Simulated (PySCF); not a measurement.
**C₅H₆O₃: runs on many settings**

Which settings matter for C₅H₆O₃ (`O=C1C=C(CO)CO1`), and how do bad ones show?

Computed with PySCF 2.14.0, with density-fitted response routines of our own, on a single molecule in the gas phase. Atoms count from 0, in the outputs and in this text.

### Step 1. Starting geometry

14 atoms, charge 0, multiplicity 1; geometry from: GFN2-xTB.

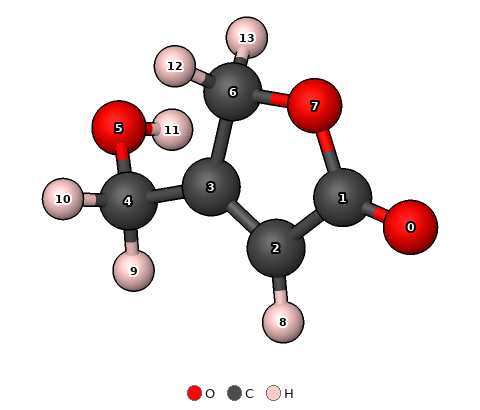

As it starts; oxygen red, carbon dark grey, hydrogen pink, atoms numbered.

### Step 2. TDDFT and polarisability: PBE0/def2-SVPD

What the job is given:

```
{"job": {"kind": "uv", "xc": "PBE0", "basis": "def2-SVPD", "nstates": 1, "ntriplets": 2, "tda": true}, "charge": 0, "multiplicity": 1}
O     -3.068857     0.246662    -1.357868
C     -2.051153     0.057208    -0.757170
C     -0.778955     0.808456    -0.814497
C      0.085398     0.240444     0.026264
C      1.501257     0.600589     0.348749
O      2.348268    -0.521621     0.414499
C     -0.592636    -0.926915     0.680660
O     -1.889658    -0.958221     0.130765
H     -0.643959     1.661164    -1.450026
H      1.869776     1.339789    -0.374289
H      1.538202     1.047903     1.348325
H      2.425275    -0.914699    -0.462285
H     -0.658025    -0.804503     1.767510
H     -0.085612    -1.876729     0.477198
```

Level: TDA PBE0/def2-SVPD, vertical, gas phase, core orbitals frozen in the response.

On the command line:

```sh
$ OMP_NUM_THREADS=1 python probes_run.py task.json out
```

The driver reads the jobs from task.json and runs them one after another.

The program printed:

```text
coarse grid: 12408 points
cycle   1  E = -418.7856091314  dE =  1.507e+00  |g| = 9.926e-01  |ddm| = 6.289e+00
cycle   2  E = -418.2933292380  dE =  4.923e-01  |g| = 1.866e+00  |ddm| = 3.462e+00
cycle   3  E = -418.9622464596  dE = -6.689e-01  |g| = 2.909e-01  |ddm| = 2.447e+00
cycle   4  E = -418.9778759984  dE = -1.563e-02  |g| = 1.061e-01  |ddm| = 4.177e-01
cycle   5  E = -418.9797722723  dE = -1.896e-03  |g| = 2.790e-02  |ddm| = 1.464e-01
cycle   6  E = -418.9799560993  dE = -1.838e-04  |g| = 6.192e-03  |ddm| = 6.432e-02
cycle   7  E = -418.9799638366  dE = -7.737e-06  |g| = 1.934e-03  |ddm| = 1.212e-02
final grid: 121896 points
cycle   8  E = -419.0570203308  dE = -1.812e-05  |g| = 1.398e-02  |ddm| = 1.409e-01
cycle   9  E = -419.0569455676  dE =  7.476e-05  |g| = 2.400e-02  |ddm| = 4.537e-02
cycle  10  E = -419.0570573757  dE = -1.118e-04  |g| = 2.408e-03  |ddm| = 2.894e-02
cycle  11  E = -419.0570584752  dE = -1.099e-06  |g| = 4.306e-04  |ddm| = 2.668e-03
cycle  12  E = -419.0570585092  dE = -3.403e-08  |g| = 1.400e-04  |ddm| = 7.890e-04
cycle  13  E = -419.0570585133  dE = -4.105e-09  |g| = 3.029e-05  |ddm| = 2.495e-04
cycle  14  E = -419.0570585134  dE = -1.384e-10  |g| = 1.750e-05  |ddm| = 7.546e-05
converged SCF energy = -419.0570585134

Static polarisability (au): isotropic 68.728, principal 49.846 63.575 92.763

Singlet excitations
state   eV       nm        f      main configurations
  1   4.8606    255.1   0.00010   H->L 0.96

Triplet excitations (Tamm-Dancoff, eV): 4.0575 4.4344
```

Run time: 31 s. Hardware: 1 thread of Intel Xeon Platinum 8259CL at 2.50GHz, shared host; peak memory 0.84 GiB.

Frontier orbitals and where they lie:

| orbital | eV | atoms |
| --- | --- | --- |
| HOMO−3 | -9.30 | O7 27 %, O5 23 %, C3 13 % |
| HOMO−2 | -8.85 | O5 39 %, O7 21 %, C4 8 % |
| HOMO−1 | -8.33 | O0 24 %, C2 23 %, C3 19 % |
| HOMO | -8.09 | O0 66 %, C1 10 %, C2 8 % |
| LUMO | -1.53 | C3 28 %, C2 20 %, C1 13 % |
| LUMO+1 | 0.09 | O5 24 %, H11 17 %, C4 14 % |
| LUMO+2 | 0.82 | O5 18 %, H10 12 %, C2 10 % |

Ground-state properties from the same run:

| property | computed |
| --- | --- |
| dipole moment (D) | 4.52 |
| polarisability (Å³) | 10.18 |
| HOMO–LUMO gap (eV) | 6.55 |
| −ε(HOMO) (eV) | 8.09 |

### Step 3. Shielding tensors: WP04/pcSseg-1

The job, as its differences from that of step 2:

```diff
@@ -1,2 +1,2 @@
-{"job": {"kind": "uv", "xc": "PBE0", "basis": "def2-SVPD", "nstates": 1, "ntriplets": 2, "tda": true}, "charge": 0, "multiplicity": 1}
+{"job": {"kind": "nmr", "xc": "WP04", "basis": "pcSseg-1", "pop": true}, "charge": 0, "multiplicity": 1}
 O     -3.068857     0.246662    -1.357868
```

With the program's defaults for keys left out, this is: GIAO WP04/pcSseg-1 NMR shielding, non-relativistic, gas phase.

The program printed:

```text
coarse grid: 12408 points
cycle   1  E = -428.3063482297  dE =  1.520e+00  |g| = 1.504e+00  |ddm| = 3.574e+00
cycle   2  E = -427.0592370674  dE =  1.247e+00  |g| = 2.853e+00  |ddm| = 3.797e+00
cycle   3  E = -428.6127565099  dE = -1.554e+00  |g| = 6.205e-01  |ddm| = 3.218e+00
cycle   4  E = -428.6867515151  dE = -7.400e-02  |g| = 2.323e-01  |ddm| = 6.003e-01
cycle   5  E = -428.6944870511  dE = -7.736e-03  |g| = 8.911e-02  |ddm| = 1.990e-01
cycle   6  E = -428.6962085090  dE = -1.721e-03  |g| = 1.771e-02  |ddm| = 8.450e-02
cycle   7  E = -428.6962653158  dE = -5.681e-05  |g| = 7.077e-03  |ddm| = 1.681e-02
cycle   8  E = -428.6962743401  dE = -9.024e-06  |g| = 1.711e-03  |ddm| = 5.702e-03
final grid: 121896 points
cycle   9  E = -428.8109318411  dE = -5.616e-05  |g| = 1.178e-02  |ddm| = 3.519e-02
cycle  10  E = -428.8108628967  dE =  6.894e-05  |g| = 2.185e-02  |ddm| = 2.434e-02
cycle  11  E = -428.8109576336  dE = -9.474e-05  |g| = 3.521e-03  |ddm| = 1.784e-02
cycle  12  E = -428.8109600286  dE = -2.395e-06  |g| = 7.489e-04  |ddm| = 2.626e-03
cycle  13  E = -428.8109601176  dE = -8.896e-08  |g| = 2.748e-04  |ddm| = 7.192e-04
cycle  14  E = -428.8109601310  dE = -1.345e-08  |g| = 9.143e-05  |ddm| = 2.186e-04
cycle  15  E = -428.8109601326  dE = -1.627e-09  |g| = 2.828e-05  |ddm| = 8.395e-05
cycle  16  E = -428.8109601328  dE = -1.776e-10  |g| = 1.087e-05  |ddm| = 3.154e-05
converged SCF energy = -428.8109601328

GIAO shielding tensors (ppm)
atom      isotropic    diamagn.    paramagn.     s11        s22        s33       span
  0 O      -91.315     398.905    -490.220   -334.210   -223.756    284.020    618.230
  1 C       -2.401     250.913    -253.314    -95.436     27.072     61.161    156.597
  2 C       49.488     253.858    -204.370    -47.746     65.403    130.806    178.553
  3 C       -0.287     265.842    -266.129   -115.174    -10.616    124.928    240.101
  4 C      108.738     241.998    -133.261     82.121    100.365    143.728     61.607
  5 O      283.229     389.607    -106.378    256.188    277.457    316.041     59.853
  6 C       98.927     248.684    -149.757     77.561     84.325    134.895     57.333
  7 O      107.384     400.116    -292.732    -96.082    200.939    217.294    313.377
  8 H       26.184      33.555      -7.371     24.387     24.952     29.212      4.825
  9 H       27.158      29.581      -2.423     22.547     27.369     31.558      9.011
 10 H       27.495      28.048      -0.553     24.054     27.035     31.396      7.342
 11 H       31.111      32.203      -1.092     23.703     27.970     41.659     17.956
 12 H       27.187      29.567      -2.380     23.253     27.290     31.018      7.765
 13 H       26.924      30.255      -3.331     22.751     27.387     30.635      7.884
```

Wall time 27 s (1 thread of Intel Xeon Platinum 8259CL at 2.50GHz, shared host); peak memory 0.85 GiB.

Shifts follow as δ = σ(reference) − σ, with reference shieldings (ppm) from runs at the same level and on the same kind of geometry: 1H TMS 32.00, 13C TMS 175.1, 17O H2O 319.3. The references are single molecules in the gas phase, so shifts against H2O, NH3, PH3, H3PO4 or CFCl3 are not on the usual liquid scales and can be off by tens of ppm. Atoms listed in one row are averaged.

| atoms | environment | σ (ppm) | δ (ppm) |
| --- | --- | --- | --- |
| C1 | ester carbonyl carbon | -2.4 | 177.5 |
| C3 | β carbon of a C=C–C=O unit | -0.3 | 175.4 |
| C2 | α carbon of a C=C–C=O unit | 49.5 | 125.6 |
| C6 | allylic sp3 CH2 bonded to O | 98.9 | 76.2 |
| C4 | allylic sp3 CH2 bonded to O | 108.7 | 66.4 |
| H8 | hydrogen on an α carbon of a C=C–C=O unit | 26.18 | 5.81 |
| H12, H13 | hydrogen on an allylic sp3 CH2 bonded to O | 27.06 | 4.94 |
| H9, H10 | hydrogen on an allylic sp3 CH2 bonded to O | 27.33 | 4.67 |
| H11 | hydrogen on an alcohol oxygen | 31.11 | 0.89 |
| O0 | ester carbonyl oxygen | -91.3 | 410.6 |
| O7 | ester alkoxy oxygen | 107.4 | 211.9 |
| O5 | alcohol oxygen | 283.2 | 36.1 |

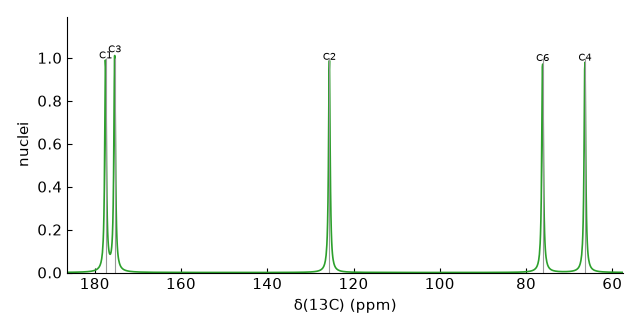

13C lines at the computed shifts, without couplings. Lines are broadened to a width of 0.44 ppm (Lorentzian).

Charges from the same density, by scheme (e):

| atoms | Mulliken | IAO | Hirshfeld | ESP fit |
| --- | --- | --- | --- | --- |
| O0 | -0.42 | -0.46 | -0.29 | -0.56 |
| C1 | 0.57 | 0.53 | 0.20 | 0.88 |
| C2 | -0.10 | -0.23 | -0.05 | -0.53 |
| C3 | -0.39 | 0.00 | 0.01 | 0.01 |
| C4 | 0.34 | -0.05 | 0.04 | 0.13 |
| O5 | -0.46 | -0.57 | -0.23 | -0.63 |
| C6 | 0.32 | -0.06 | 0.04 | 0.31 |
| O7 | -0.47 | -0.37 | -0.14 | -0.51 |

Mulliken charges:

O0 -0.42; C1 0.57; C2 -0.10; C3 -0.39; C4 0.34; O5 -0.46; C6 0.32; O7 -0.47; H8 0.03; H9 0.07; H10 0.10; H11 0.21; H12 0.10; H13 0.10

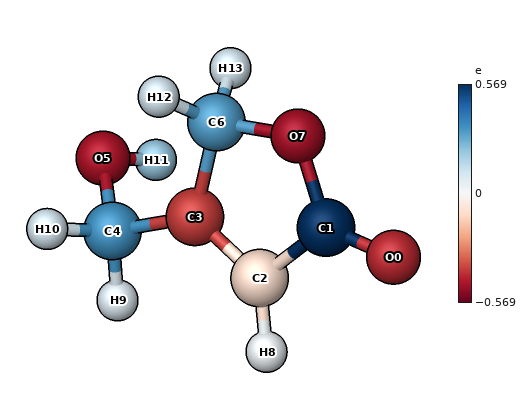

Mulliken charges, as colours on the atoms.

Mayer bond orders: O0–C1 1.94, C1–C2 1.02, C2–C3 1.70, C3–C4 1.03, C4–O5 0.94, C3–C6 1.02, C6–O7 0.90, O7–C1 1.04.

Ring of atoms C1, C2, C3, C6, O7: NICS(0) -4.4, NICS(1) -4.1, NICS(1)zz -6.7 ppm (means of both faces).

### Step 4. Excited states and response: PBE0/pcSseg-1

The job, as its differences from that of step 3:

```diff
@@ -1,2 +1,2 @@
-{"job": {"kind": "nmr", "xc": "WP04", "basis": "pcSseg-1", "pop": true}, "charge": 0, "multiplicity": 1}
+{"job": {"kind": "uv", "xc": "PBE0", "basis": "pcSseg-1", "nstates": 25, "ntriplets": 2, "tda": false, "grid": 0, "scf": {"max_cycle": 56}}, "charge": 0, "multiplicity": 1}
 O     -3.068857     0.246662    -1.357868
```

Level: TDDFT PBE0/pcSseg-1, vertical, gas phase, core orbitals frozen in the response.

The program printed:

```text
final grid: 12408 points
cycle   1  E = -419.0107083850  dE =  1.580e+00  |g| = 1.042e+00  |ddm| = 3.496e+00
cycle   2  E = -418.5319860516  dE =  4.787e-01  |g| = 1.892e+00  |ddm| = 2.529e+00
cycle   3  E = -419.1919688119  dE = -6.600e-01  |g| = 3.229e-01  |ddm| = 1.918e+00
cycle   4  E = -419.2108126711  dE = -1.884e-02  |g| = 1.070e-01  |ddm| = 3.108e-01
cycle   5  E = -419.2125805896  dE = -1.768e-03  |g| = 2.979e-02  |ddm| = 8.426e-02
cycle   6  E = -419.2127780260  dE = -1.974e-04  |g| = 7.285e-03  |ddm| = 3.244e-02
cycle   7  E = -419.2127877092  dE = -9.683e-06  |g| = 2.353e-03  |ddm| = 7.016e-03
cycle   8  E = -419.2127887160  dE = -1.007e-06  |g| = 6.036e-04  |ddm| = 2.318e-03
cycle   9  E = -419.2127887802  dE = -6.425e-08  |g| = 2.447e-04  |ddm| = 7.623e-04
cycle  10  E = -419.2127887935  dE = -1.327e-08  |g| = 6.668e-05  |ddm| = 2.636e-04
cycle  11  E = -419.2127887942  dE = -6.888e-10  |g| = 4.331e-05  |ddm| = 8.195e-05
cycle  12  E = -419.2127887946  dE = -4.057e-10  |g| = 6.976e-06  |ddm| = 3.203e-05
converged SCF energy = -419.2127887946

Static polarisability (au): isotropic 59.391, principal 39.913 54.900 83.360

Singlet excitations
state   eV       nm        f      main configurations
  1   4.8062    258.0   0.00005   H->L 0.97
  2   6.0186    206.0   0.01997   H-2->L 0.89, H-3->L 0.08
  3   6.2065    199.8   0.22248   H-1->L 0.81, H-3->L 0.11
  4   6.7634    183.3   0.14663   H-3->L 0.78, H-1->L 0.13
  5   7.4417    166.6   0.01325   H-4->L 0.61, H-5->L 0.21
  6   7.7738    159.5   0.00213   H-5->L 0.38, H-2->L+1 0.23, H-4->L 0.20
  7   7.8001    159.0   0.00038   H-5->L 0.34, H->L+1 0.32, H->L+4 0.09
  8   7.8872    157.2   0.00473   H->L+4 0.23, H-2->L+1 0.18, H-4->L 0.16
  9   8.0390    154.2   0.00089   H-1->L+1 0.46, H->L+1 0.29, H->L+4 0.12
 10   8.1613    151.9   0.00606   H-2->L+1 0.30, H-1->L+1 0.25, H->L+1 0.24
 11   8.3873    147.8   0.00058   H-6->L 0.95
 12   8.6948    142.6   0.01012   H->L+2 0.62, H->L+5 0.14, H-1->L+2 0.10
 13   8.7191    142.2   0.02277   H-1->L+2 0.70, H->L+2 0.09
 14   8.8356    140.3   0.03072   H-3->L+1 0.50, H-1->L+3 0.24
 15   8.9144    139.1   0.00587   H->L+3 0.36, H-1->L+3 0.22, H->L+4 0.19
 16   8.9532    138.5   0.00026   H-1->L+3 0.34, H->L+3 0.28, H-3->L+1 0.12
 17   9.0421    137.1   0.00259   H-1->L+4 0.43, H-7->L 0.22, H->L+5 0.10
 18   9.0719    136.7   0.01942   H-2->L+2 0.32, H->L+5 0.32, H-3->L+1 0.08
 19   9.1272    135.8   0.03002   H-1->L+5 0.28, H->L+5 0.20, H-2->L+2 0.16
 20   9.2087    134.6   0.01033   H-1->L+5 0.43, H-2->L+2 0.26
 21   9.3539    132.5   0.01307   H-2->L+3 0.75
 22   9.4061    131.8   0.00280   H-8->L 0.88
 23   9.5302    130.1   0.08869   H-7->L 0.34, H-1->L+4 0.31
 24   9.5578    129.7   0.02559   H-3->L+2 0.27, H-2->L+4 0.19, H-2->L+3 0.15
 25   9.6480    128.5   0.02750   H-4->L+1 0.82

Triplet excitations (Tamm-Dancoff, eV): 4.0661 4.4030
```

It took 34 s on 1 thread of Intel Xeon Platinum 8259CL at 2.50GHz, shared host; peak memory 0.84 GiB.

A normal end doesn't make this result sound: grid level 0 is too coarse. Its HOMO lies at -7.96 eV, against -8.09 eV in step 2 (PBE0/def2-SVPD), a different level, so the two don't compare directly.

### Step 5. J couplings: PBE0/cc-pCVDZ

The job, as its differences from that of step 4:

```diff
@@ -1,2 +1,2 @@
-{"job": {"kind": "uv", "xc": "PBE0", "basis": "pcSseg-1", "nstates": 25, "ntriplets": 2, "tda": false, "grid": 0, "scf": {"max_cycle": 56}}, "charge": 0, "multiplicity": 1}
+{"job": {"kind": "j", "xc": "PBE0", "basis": "cc-pCVDZ", "scf": {"max_cycle": 84}}, "charge": 0, "multiplicity": 1}
 O     -3.068857     0.246662    -1.357868
```

Method: PBE0/cc-pCVDZ.

The program printed:

```text
KeyError: 'Element h (Z=1) not found in basis cc-pCVDZ version 0'
```

Run time: 0.02 s. Hardware: 1 thread of Intel Xeon Platinum 8259CL at 2.50GHz, shared host.

Diagnosis: The basis cc-pCVDZ has no functions for an element of the molecule, so the input was refused before any integral. The remedy is to choose a basis that covers all elements.

(Continued in part 2 of 2.)
